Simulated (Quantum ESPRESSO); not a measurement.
# Energy and gap at +3 % biaxial strain: 1T-SbSBr, 1 layer

**Set-up.** Quantum ESPRESSO 7.5 driven by ASE, PBE, GBRV ultrasoft, ESM (bc1); atomic heights clamped; cell area 13.793 Å² at zero strain.

| strain (%) | energy (meV a cell) | gap on the mesh (eV) |
| --- | --- | --- |
| −3 | 65.69 | 1.448 |
| −1.5 | 16.45 | 1.432 |
| 0 | 0.00 | 1.406 |
| +1.5 | 12.91 | 1.377 |

To predict: What are energy and gap at +3 %, and how stiff is the sheet?

By hand: About zero, E'' = (16.45 + 12.91 − 2 × 0.00)/1.5² = 13.05 meV per %² and E' = (12.91 − 16.45)/3 = −1.18 meV per %. With E = A K ε², where K = (C11 + C22)/2 + C12 (C11 + C12 for a hexagonal sheet), K = 13.05 × 10/(2 × 13.793) × 16.02 = 76 N/m. The parabola gives E(+3 %) = 0.00 + 3 × (−1.18) + 4.5 × 13.05 = 55.2 meV. Continuing the last slope, the gap is 2 × 1.377 − 1.406 = 1.348 eV.

What the calculation gave: E = 52.1 meV and the gap 1.346 eV. The parabola misses by +3.1 meV, too high, since bonds soften under tension. The gap's line misses by +0.002 eV.

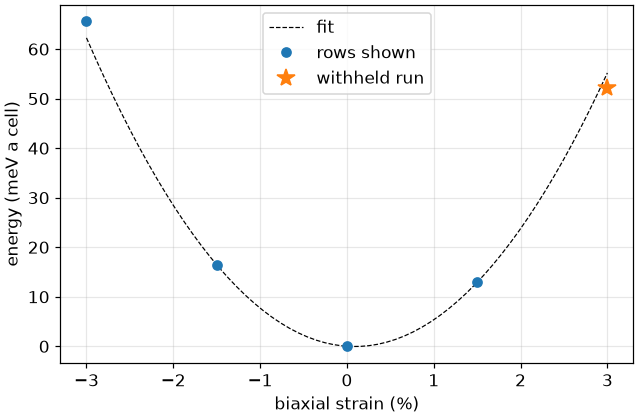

The rows shown, the fit and the withheld run.

**Limits.** Clamped heights stiffen sheets with several planes. Semilocal gap, no spin-orbit coupling.

The run (Quantum ESPRESSO, whole script of 5 runs, PBE, SbSBr, k-mesh 12×12×1, cutoff 40 Ry) took 2.7 min on 2 MPI ranks of AMD EPYC 9R45 (Zen 5), shared host.
